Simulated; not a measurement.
# Simulated STM of Pd(110)-(2x1)-K surface alloy, part 2 of 3

Wanted: filled- and empty-state images of Pd(110)-(2x1)-K surface alloy.

Plane-wave DFT, PBE, built-in PAW (the session's first sound run).

So far, work function, upper face (eV): step 2 (relaxing the slab) 1.92.

### 3. Band densities for the images

This step: plane-wave DFT, PBE, built-in PAW; Tersoff-Hamann images.

In the Tersoff-Hamann model the current follows the density of the states between the Fermi level and the bias, at the tip's place. That density is a faint tail, so the mesh is dense, empty bands are added and converged tightly, and narrow windows give the spectrum.

The input, input.yaml:

```yaml
crystal:
  lattice:
    - [3.89, 0.0, 0.0]
    - [0.0, 5.5012907576, 0.0]
    - [0.0, 0.0, 23.8252907576]
  atoms:
    - { symbol: Pd, position: [0.0, 0.0, 0.3567637468] }
    - { symbol: Pd, position: [0.0, 0.5, 0.3567637468] }
    - { symbol: Pd, position: [0.5, 0.25, 0.4144890734] }
    - { symbol: Pd, position: [0.5, 0.75, 0.4144890734] }
    - { symbol: Pd, position: [0.0, 0.0, 0.4721013526] }
    - { symbol: Pd, position: [0.0, 0.5, 0.4768538191] }
    - { symbol: Pd, position: [0.5, 0.2528418935, 0.5347111579] }
    - { symbol: Pd, position: [0.5, 0.7471581065, 0.5347111579] }
    - { symbol: Pd, position: [0.0, 0.0, 0.5862174712] }
    - { symbol: K, position: [0.0, 0.5, 0.6376621668] }
kpoints:
  mp_grid: { grid: [16, 12, 1] }
hamiltonian:
  xc: pbe
scf:
  occupations: { method: fermi_dirac, width: 0.05 }
  convergence: { dr2_threshold: 1.0e-09 }
  n_extra_bands: 22
efield:
  axis: 3
  dipole_correction: true
  ramp_position: 0.97
  ramp_width: 0.06
output:
  band_densities:
    - { e_range: [-0.1, 0] }
    - { e_range: [-0.5, 0] }
    - { e_range: [-1.0, 0] }
    - { e_range: [0, 0.1] }
    - { e_range: [0, 0.5] }
    - { e_range: [0, 1.0] }
    - { e_range: [-2.0, -1.8] }
    - { e_range: [-1.8, -1.6] }
    - { e_range: [-1.6, -1.4] }
    - { e_range: [-1.4, -1.2] }
    - { e_range: [-1.2, -1.0] }
    - { e_range: [-1.0, -0.8] }
    - { e_range: [-0.8, -0.6] }
    - { e_range: [-0.6, -0.4] }
    - { e_range: [-0.4, -0.2] }
    - { e_range: [-0.2, 0.0] }
    - { e_range: [0.0, 0.2] }
    - { e_range: [0.2, 0.4] }
    - { e_range: [0.4, 0.6] }
    - { e_range: [0.6, 0.8] }
    - { e_range: [0.8, 1.0] }
    - { e_range: [1.0, 1.2] }
    - { e_range: [1.2, 1.4] }
    - { e_range: [1.4, 1.6] }
    - { e_range: [1.6, 1.8] }
    - { e_range: [1.8, 2.0] }
  band_residual_tolerance: 0.0001
  dos: { projected: true, e_range: [-5, 4] }
  write_potential: true
  write_density: true
  volumetric_format: npy
```

Launch:

```sh
> dft run input.yaml --threads 4 --pin off --max-ram 6144MiB --backend cpu --events-out ev --progress --plain --runs-dir out
```

Numbers of over 12 decimals in the logs are rounded to 6 here.

What it wrote:

```text
[...]
Crystal: 10 atoms, lattice volume = 509.862 Å³
Basis set: ecut = 420 eV, 10013 PW (Γ)
Bands: 108, of which v1, the nominal top of the filled ones, is band 86 counted from 1 (85 counted from 0)
Symmetry: 4 space group operations
[...]
k-points: 63 of 192
[...]
SCF iter   1: F=—  HF=-64290.462993 eV  |F-HF|=—  |Δ(HF+E_count)|=         —  Δρ=6.52e-3  dr2=1.12e0  ethr=1.77e-3  p=0.268 e·Å  D=9.51e-2 V/Å  ΔV_dip=-2.27 eV  dr2_dipole=3.37e-1  V_vac-E_F(+/−)=2.35/4.62 eV  ⟨swp⟩=7.5  Hψ=30248  notcnv=0  defer=532
[...]
SCF iter  14: F=-64290.439389 eV  HF=-64290.439389 eV  |F-HF|=1.08e-9  |Δ(HF+E_count)|=  7.13e-10  Δρ=2.98e-7  dr2=7.18e-10  ethr=1.00e-12  p=0.346 e·Å  D=1.23e-1 V/Å  ΔV_dip=-2.92 eV  dr2_dipole=1.94e-11  V_vac-E_F(+/−)=1.86/4.78 eV  ⟨swp⟩=19.9  Hψ=29583  notcnv=0
SCF 1 converged in 14 iterations: F = -64290.439389 eV  dr2 = 7.18e-10
[...]
SCF converged after 14 iterations
Free energy (F): -64290.439389 eV
[...]
Internal energy: -64290.284367 eV  (E = F + TS)
E sigma→0 (E₀):  -64290.361878 eV
Entropy (-TS):   -0.155021 eV (-15.502 meV/atom)
Fermi energy:    3.208800 eV
Dipole field:    D = 0.122631 V/Å  (p = 0.345534 e·Å, saw-weighted, corrected)
Work function:   Φ+ = 1.8572 eV   Φ− = 4.7789 eV
[...]
--- Band table (eV; the first three rows and the last of 63) ---
  k-point 0: bands = [... 82 lower, 3.0374, 3.1200, 3.2008, 3.2585, 3.3752, 3.5667, 4.2428, 5.1774, ... 18 higher]
  k-point 1: bands = [... 82 lower, 3.0617, 3.0986, 3.2194, 3.2610, 3.3489, 3.5496, 4.2579, 4.8946, ... 18 higher]
  k-point 2: bands = [... 82 lower, 3.0361, 3.1351, 3.2515, 3.2843, 3.2959, 3.5238, 4.1201, 4.3664, ... 18 higher]
  k-point 62: bands = [... 82 lower, 2.6613, 2.6891, 2.9463, 3.7423, 4.0061, 4.1042, 4.2034, 5.2688, ... 18 higher]
--- Band densities, each state counted as filled ---
  window                                       electrons  max residual (eV)  cut levels
  e_range: [-0.1, 0]                            2.072917             3.8e-6           0
  e_range: [-0.5, 0]                           11.083333             3.8e-6           0
  e_range: [-1, 0]                             22.218750             3.8e-6           0
  e_range: [0, 0.1]                             2.208333             1.5e-5           0
  e_range: [0, 0.5]                             4.916667             5.0e-5           0
  e_range: [0, 1]                               6.270833             5.0e-5           0
  e_range: [-2, -1.8]                           3.625000             2.7e-6           0
  e_range: [-1.8, -1.6]                         3.854167             2.8e-6           0
  e_range: [-1.6, -1.4]                         4.114583             2.8e-6           0
  e_range: [-1.4, -1.2]                         4.520833             2.8e-6           0
  e_range: [-1.2, -1]                           4.354167             2.8e-6           0
  e_range: [-1, -0.8]                           3.968750             2.7e-6           0
  e_range: [-0.8, -0.6]                         4.875000             2.8e-6           0
  e_range: [-0.6, -0.4]                         5.093750             2.4e-6           0
  e_range: [-0.4, -0.2]                         4.416667             2.5e-6           0
  e_range: [-0.2, 0]                            3.864583             3.8e-6           0
  e_range: [0, 0.2]                             3.375000             4.8e-5           0
  e_range: [0.2, 0.4]                           1.208333             5.0e-5           0
  e_range: [0.4, 0.6]                           0.510417             4.6e-5           0
  e_range: [0.6, 0.8]                           0.510417             4.9e-5           0
  e_range: [0.8, 1]                             0.666667             3.8e-5           0
  e_range: [1, 1.2]                             0.666667             3.3e-5           0
  e_range: [1.2, 1.4]                           0.666667             3.2e-5           0
  e_range: [1.4, 1.6]                           0.656250             3.3e-5           0
  e_range: [1.6, 1.8]                           0.916667             3.2e-5           0
  e_range: [1.8, 2]                             0.739583             3.4e-5           0
```

It took 2.4 min on 4 threads of Arm Neoverse V2, shared host; peak memory 3.8 GiB.

Numbers from this step:

- energy at zero smearing: -64290.3619 eV
- work function, upper face: 1.857 eV
- work function, lower face: 4.779 eV
- dipole along the normal: 0.3455 e·Å
- decay constant at -0.1 V: 0.6018 Å⁻¹
- decay constant at -0.5 V: 0.6640 Å⁻¹
- decay constant at -1 V: 0.7152 Å⁻¹
- decay constant at +0.1 V: 0.5685 Å⁻¹
- decay constant at +0.5 V: 0.5865 Å⁻¹
- step between the vacuum levels: -2.922 eV

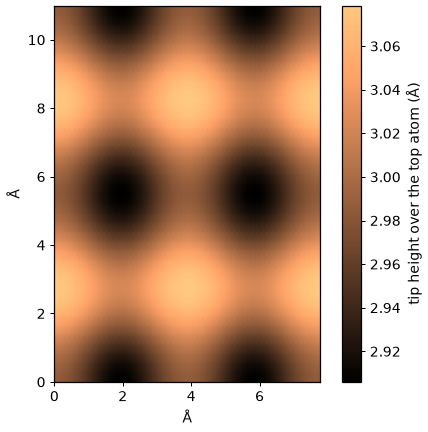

Tip height over the top atom over a1 and a2. Constant current at the density 2.532e-04 e/Å^3, sample bias +0.1 V. The cell is repeated, with its origin at the lower left corner.

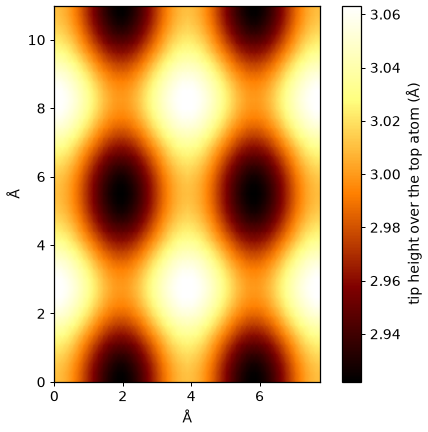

Tip height over the top atom over a1 and a2. Constant current at the density 8.869e-04 e/Å^3, sample bias +0.5 V. The cell is repeated, with its origin at the lower left corner.

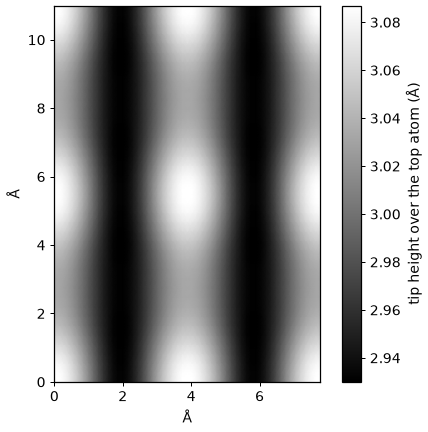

Tip height over the top atom over a1 and a2. Constant current at the density 5.824e-05 e/Å^3, sample bias -0.1 V. The cell is repeated, with its origin at the lower left corner.

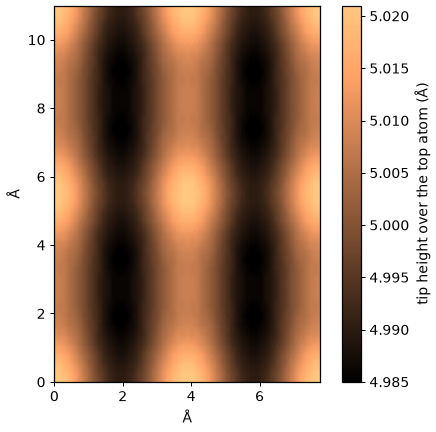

Tip height over the top atom over a1 and a2. Constant current at the density 1.572e-05 e/Å^3, sample bias -1 V. The cell is repeated, with its origin at the lower left corner.

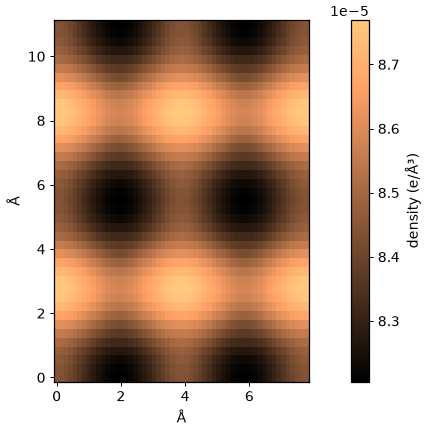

Density over a1 and a2. Constant height 5 Å over the top atom, sample bias +0.5 V. The cell is repeated, with its origin at the lower left corner.

Table of local density of states 4 A over the top atom by energy, zero at the Fermi level; values in e/(Å³ eV):

```
energy (eV)  mean over the cell  over K (atom 10)  over Pd (atom 9)
      -1.90              5.5e-6            6.2e-6            5.6e-6
      -1.70              9.8e-6            1.1e-5            1.0e-5
      -1.50              1.6e-5            1.8e-5            1.5e-5
      -1.30              2.5e-5            2.6e-5            2.7e-5
      -1.10              1.8e-5            1.7e-5            2.0e-5
      -0.90              8.1e-5            7.9e-5            8.9e-5
      -0.70              4.2e-5            4.2e-5            4.5e-5
      -0.50              4.6e-5            4.6e-5            5.1e-5
      -0.30              6.3e-5            6.6e-5            6.3e-5
      -0.10              1.0e-4            1.1e-4            1.1e-4
      -0.05              1.8e-4            1.9e-4            1.9e-4
       0.05              8.6e-4            9.1e-4            8.4e-4
       0.10              7.1e-4            7.4e-4            7.0e-4
       0.30              4.1e-4            4.3e-4            4.1e-4
       0.50              5.2e-4            5.6e-4            5.1e-4
       0.70              3.7e-4            3.6e-4            4.0e-4
       0.90              9.5e-4           0.00106            8.9e-4
       1.10             0.00555           0.00629           0.00501
       1.30             0.00364           0.00418           0.00324
       1.50             0.00714           0.00861           0.00596
       1.70             0.00550           0.00677           0.00450
       1.90             0.00533           0.00648           0.00437
```

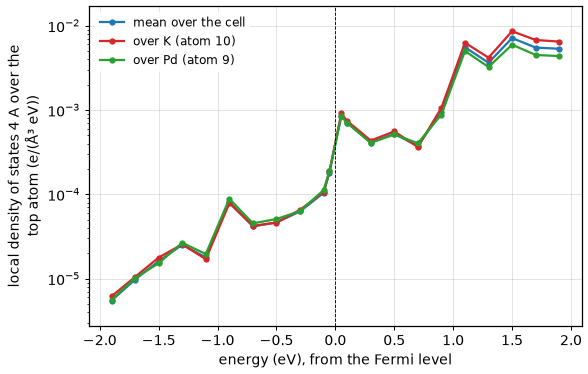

Local density of states 4 A over the top atom, plotted against energy.

States from 0 to 0.1 eV. The planar mean of the window's density by height over the top atom:

| height over the top atom (Å) | planar mean of the window's density (e/Å³) |
| --- | --- |
| 1.50 | 8.5e-4 |
| 1.75 | 7.3e-4 |
| 2.00 | 6.2e-4 |
| 2.25 | 5.1e-4 |
| 2.50 | 4.1e-4 |
| 2.75 | 3.2e-4 |
| 3.00 | 2.5e-4 |
| 3.25 | 2.0e-4 |
| 3.50 | 1.5e-4 |
| 3.75 | 1.1e-4 |
| 4.00 | 8.6e-5 |
| 4.25 | 6.4e-5 |
| 4.50 | 4.8e-5 |
| 4.75 | 3.5e-5 |
| 5.00 | 2.6e-5 |
| 5.25 | 1.9e-5 |
| 5.50 | 1.4e-5 |
| 5.75 | 1.0e-5 |
| 6.00 | 7.2e-6 |
| 6.25 | 5.1e-6 |
| 6.50 | 3.6e-6 |
| 6.75 | 2.6e-6 |
| 7.00 | 1.8e-6 |

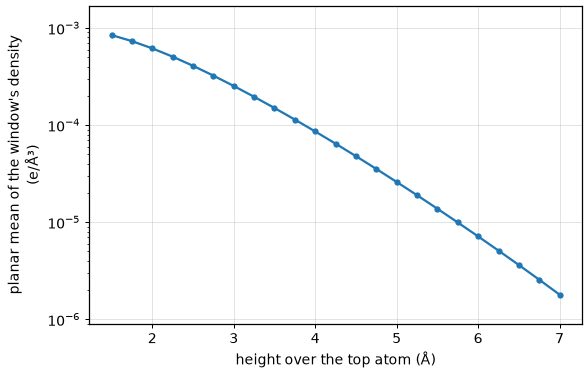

Planar mean of the window's density against height over the top atom.

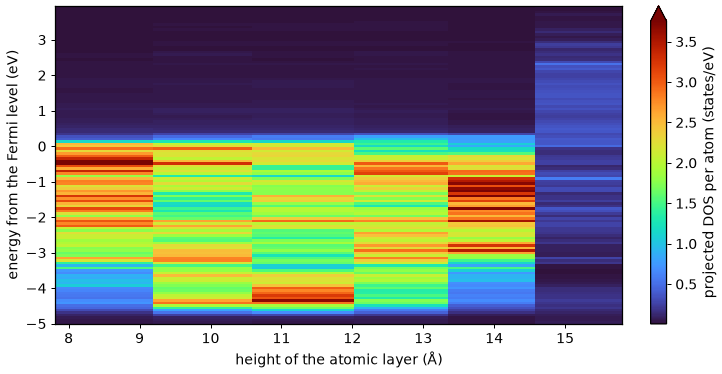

Projected DOS per atom over height of the atomic layer and energy from the Fermi level. Layers: Pd2 Pd2 Pd2 Pd2 Pd K from below.

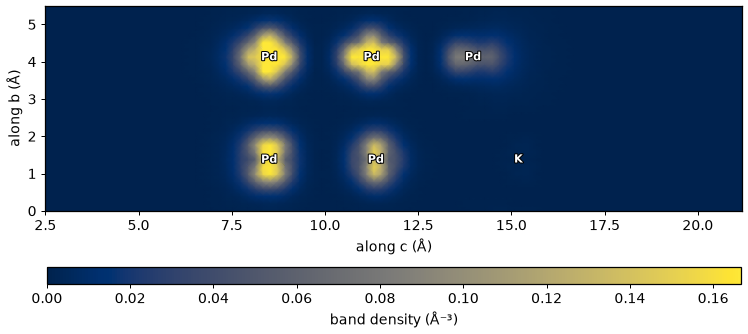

Band density in the cb plane at fractional x = 0.000, with atoms of Pd and K within 0.2 Å of it. The map starts off the cell's origin, so that atoms lie inside it. The far vacuum is left out of the map.

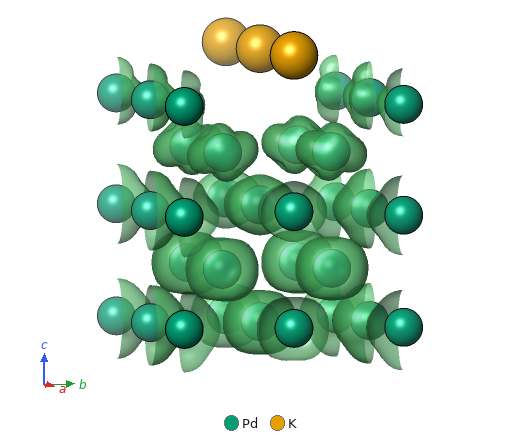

Surface of band density = 0.025 Å⁻³, which holds about 70 % of the integral of its size. 2×1×1 cells are drawn.

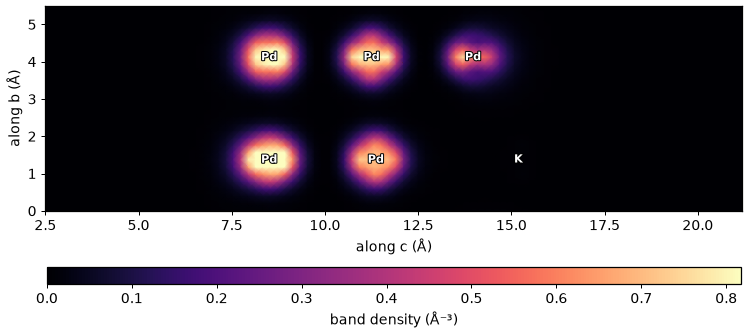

Band density in the cb plane at fractional x = 0.000, with atoms of Pd and K within 0.2 Å of it. The map starts off the cell's origin, so that atoms lie inside it. The far vacuum is left out of the map.

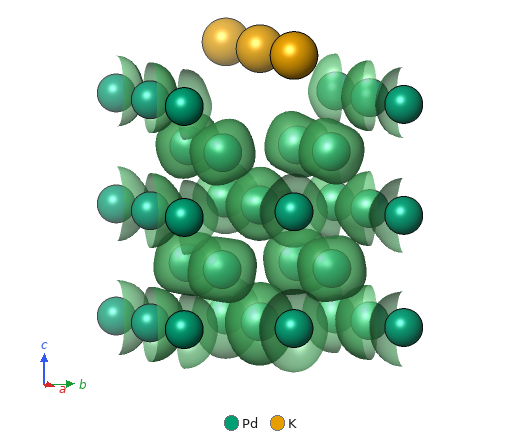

Surface of band density = 0.13 Å⁻³, which holds about 70 % of the integral of its size. 2×1×1 cells are drawn.

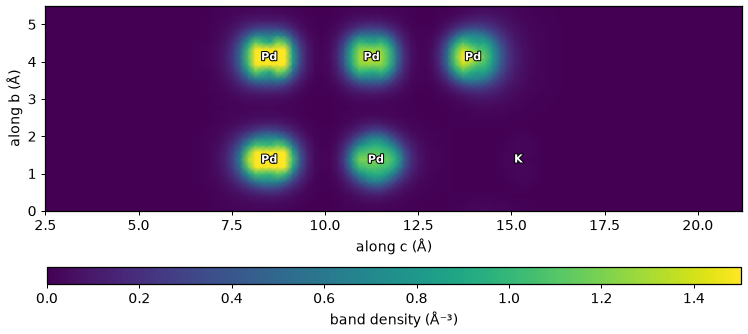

Band density in the cb plane at fractional x = 0.000, with atoms of Pd and K within 0.2 Å of it. The map starts off the cell's origin, so that atoms lie inside it. The far vacuum is left out of the map.

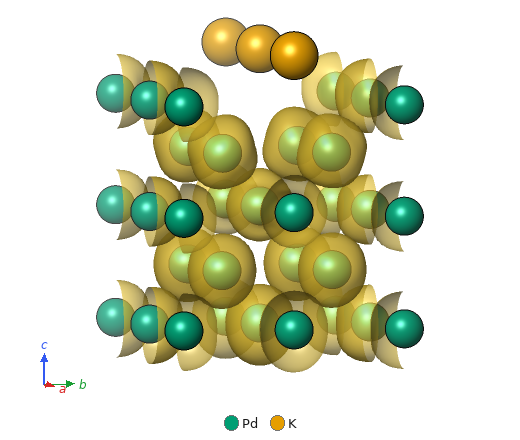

Surface of band density = 0.23 Å⁻³, which holds about 70 % of the integral of its size. 2×1×1 cells are drawn.

By hand: a state at energy E under a flat barrier decays with κ = 0.512 √(barrier in eV) Å⁻¹. For the window at +0.1 V the mean barrier is 1.86 − (+0.05) = 1.81 eV, so κ = 0.69 Å⁻¹ for states at the zone centre; the fit gives 0.57 Å⁻¹. It is smaller, as where the barrier has not reached its full height so near the surface.

Over the biases and setpoints the corrugation runs from 0.033 to 0.20 Å.

### 4. Another functional: hamiltonian.xc = "lda"

This step: plane-wave DFT, LDA, built-in PAW; Tersoff-Hamann images, but for the change named below.

The geometry is kept and the functional is LDA; other changes against the main runs: but for the change named below files.

input.yaml, the sections that differ from step 3:

```yaml
hamiltonian:
  xc: lda
output:
  band_densities: [{ e_range: [-0.5, 0] }, { e_range: [0, 0.5] }]
  write_potential: true
  write_density: true
  volumetric_format: npy
# crystal, kpoints, scf, efield: as in step 3
```

What it wrote:

```text
[...]
Crystal: 10 atoms, lattice volume = 509.862 Å³
Basis set: ecut = 420 eV, 10013 PW (Γ)
Bands: 108, of which v1, the nominal top of the filled ones, is band 86 counted from 1 (85 counted from 0)
Symmetry: 4 space group operations
[...]
k-points: 63 of 192
[...]
SCF iter   1: F=—  HF=-63092.945175 eV  |F-HF|=—  |Δ(HF+E_count)|=         —  Δρ=1.08e-2  dr2=1.38e0  ethr=1.77e-3  p=0.268 e·Å  D=9.51e-2 V/Å  ΔV_dip=-2.27 eV  dr2_dipole=1.77e-1  V_vac-E_F(+/−)=2.56/4.83 eV  ⟨swp⟩=8.0  Hψ=31431  notcnv=0  defer=509
[...]
SCF iter  15: F=-63092.827998 eV  HF=-63092.827998 eV  |F-HF|=4.51e-10  |Δ(HF+E_count)|=   2.78e-9  Δρ=2.03e-7  dr2=4.89e-10  ethr=1.00e-12  p=0.363 e·Å  D=1.29e-1 V/Å  ΔV_dip=-3.07 eV  dr2_dipole=5.97e-11  V_vac-E_F(+/−)=2.11/5.18 eV  ⟨swp⟩=14.9  Hψ=28456  notcnv=0
SCF 1 converged in 15 iterations: F = -63092.827998 eV  dr2 = 4.89e-10
[...]
SCF converged after 15 iterations
Free energy (F): -63092.827998 eV
[...]
Internal energy: -63092.670949 eV  (E = F + TS)
E sigma→0 (E₀):  -63092.749474 eV
Entropy (-TS):   -0.157049 eV (-15.705 meV/atom)
Fermi energy:    2.862006 eV
Dipole field:    D = 0.128781 V/Å  (p = 0.362864 e·Å, saw-weighted, corrected)
Work function:   Φ+ = 2.1143 eV   Φ− = 5.1825 eV
[...]
--- Band table (eV; the first three rows and the last of 63) ---
  k-point 0: bands = [... 82 lower, 2.7052, 2.7731, 2.8631, 2.9133, 3.0295, 3.2221, 4.0158, 4.8476, ... 18 higher]
  k-point 1: bands = [... 82 lower, 2.7129, 2.7547, 2.8801, 2.9148, 3.0030, 3.2050, 4.0234, 4.5118, ... 18 higher]
  k-point 2: bands = [... 82 lower, 2.6988, 2.7885, 2.9028, 2.9419, 2.9496, 3.1790, 3.7657, 4.0338, ... 18 higher]
  k-point 62: bands = [... 82 lower, 2.3218, 2.3562, 2.6032, 3.3636, 3.6185, 3.7126, 3.8160, 4.8865, ... 18 higher]
--- Band densities, each state counted as filled ---
  window                                       electrons  max residual (eV)  cut levels
  e_range: [-0.5, 0]                           11.260417             2.9e-6           0
  e_range: [0, 0.5]                             4.947917             1.0e-5           0
```

It took 2.5 min on 4 threads; peak memory 3.8 GiB; 9.8 min of CPU time.

This step gave:

```yaml
energy_at_zero_smearing: -63092.7495 eV
work_function_upper_face: 2.114 eV
work_function_lower_face: 5.183 eV
dipole_along_the_normal: 0.3629 e·Å
decay_constant_at_minus_0p5_v: 0.7472 Å⁻¹
decay_constant_at_plus_0p5_v: 0.6559 Å⁻¹
step_between_the_vacuum_levels: -3.068 eV
```

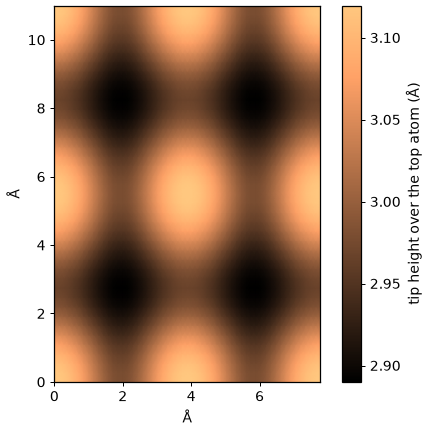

Tip height over the top atom over a1 and a2. Constant current at the density 1.116e-04 e/Å^3, sample bias -0.5 V. The cell is repeated, with its origin at the lower left corner.

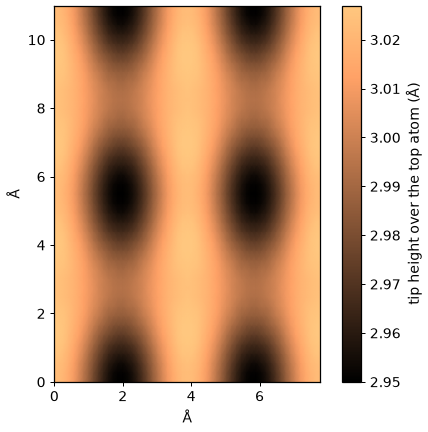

Tip height over the top atom over a1 and a2. Constant current at the density 6.775e-04 e/Å^3, sample bias +0.5 V. The cell is repeated, with its origin at the lower left corner.

The work function comes to 2.11 eV, +0.26 eV from the first level.

(Part 2 of 3 ends here.)

[Logs are printed without paths, hosts, clocks, repeated set-up lines and the standing remarks that a program may print on its own settings, such as how far it seeks lower states.]

[Hosts, paths, dates, database ids (printed as entryN), source tags and the programs' standing remarks are cut or masked in the printed files.]
